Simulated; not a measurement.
# Density of states of amorphous Si₃N₄ at 2.77 g/cm³ by PBEsol, PBE, r²SCAN and HSE06

Amorphous Si₃N₄ at 2.77 g/cm³. The cell has 84 atoms. It was melted and quenched with a machine-learned potential, then relaxed with PBE. The same atoms were then run with PBEsol, PBE, r²SCAN and HSE06, each at the Γ point alone. Each curve has its zero at its own highest filled level.

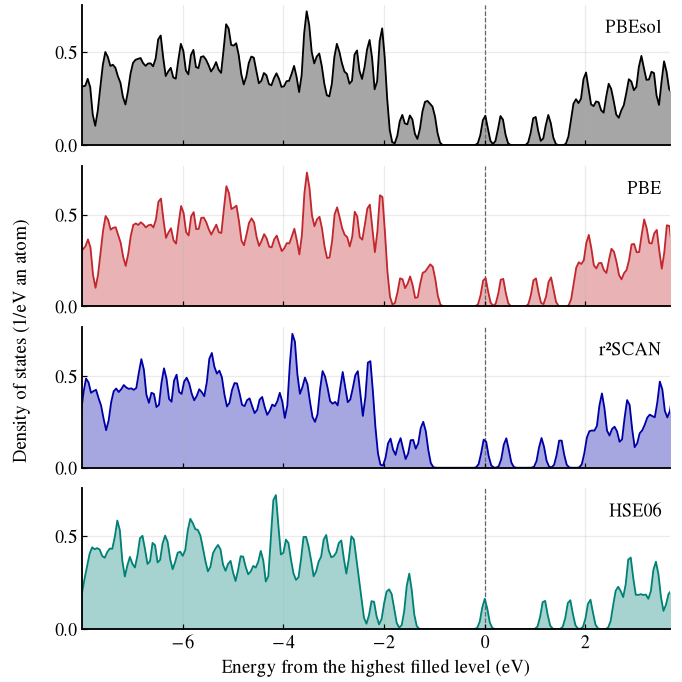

```
functional  gap (eV)
    PBEsol      0.33
       PBE      0.35
    r²SCAN      0.42
     HSE06      1.18
```

From PBEsol to HSE06 the gap grows by 0.85 eV, from 0.33 to 1.18 eV.

Values given without a source come from calculations.

Measured cost of the runs behind these results (SCF and DOS, Si3N4, 84 atoms, k-mesh 1×1×1), all on 4 threads of Intel Xeon Platinum 8581C at 2.30GHz (Emerald Rapids), shared host:

| level | cutoff | wall time |
| --- | --- | --- |
| PBE | 420 eV | 9.6 s |
| HSE06 | 420 eV | 85 s |
| r2SCAN | 500 eV | 19 s |
| PBEsol | 420 eV | 5.5 s |
